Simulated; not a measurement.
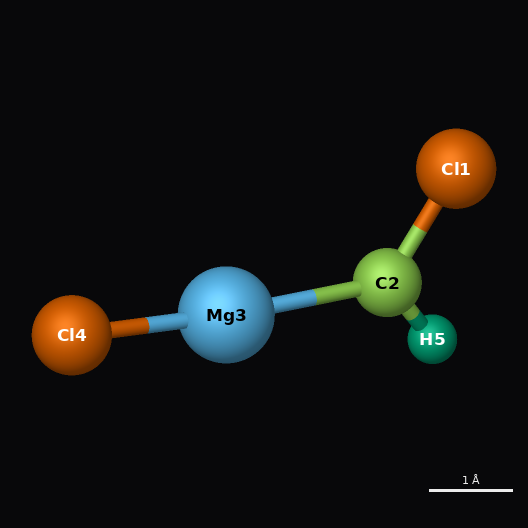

The atoms are numbered. The species has charge +1 and is a spin singlet. The computed structure is the end point of a PBE0-D4/def2-TZVP optimisation. No frequency run is at hand to confirm it as a minimum.

Question: What is the geometry at C2?

Answer: C2 has 3 neighbours (Cl1 at 1.62, Mg3 at 2.21, H5 at 1.10 Å); the arrangement is trigonal planar.

Question: How are the neighbours of atom 3 arranged?

Answer: Mg3 has 2 neighbours (C2 at 2.21, Cl4 at 2.13 Å); the arrangement is linear.

Time and hardware: the PBE0-D4/def2-TZVP relaxation behind this (5 atoms in its input) took 31 s of wall time on 2 threads of Arm Neoverse V1. The host was shared, and the program was a development build.
